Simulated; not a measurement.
# Which axis? Three views of SnSe₂

SnSe₂ in the orthorhombic space group Amm2; a = 3.908 Å, b = 8.782 Å and c = 9.865 Å. This is the relaxed structure, by r²SCAN.

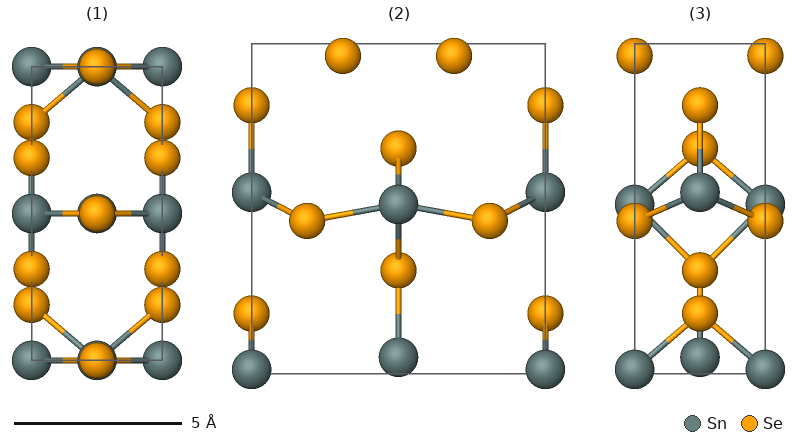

## Exercises

1. Panel (1) looks down which axis?
2. Panel (2) looks down which axis?
3. Panel (3) looks down which axis?

## Answers

1. Down c: its outline is spanned by a and b (3.91 by 8.78 Å), which the scale bar confirms.
2. Down a: its outline is spanned by b and c (8.78 by 9.87 Å), which the scale bar confirms.
3. Down b: its outline is spanned by a and c (3.91 by 9.87 Å), which the scale bar confirms.

Atoms that lie behind one another merge in such a view: the 23 balls drawn show at 16 places down a, 14 places down b and 17 places down c.

This arrangement was built for the calculation; it isn't taken from a measured crystal.

Run time: 54 s on 8 threads of Arm Neoverse V2, shared host (cell relaxation, r2SCAN, SnSe2, 6 atoms, k-mesh 8×6×6, cutoff 500 eV).
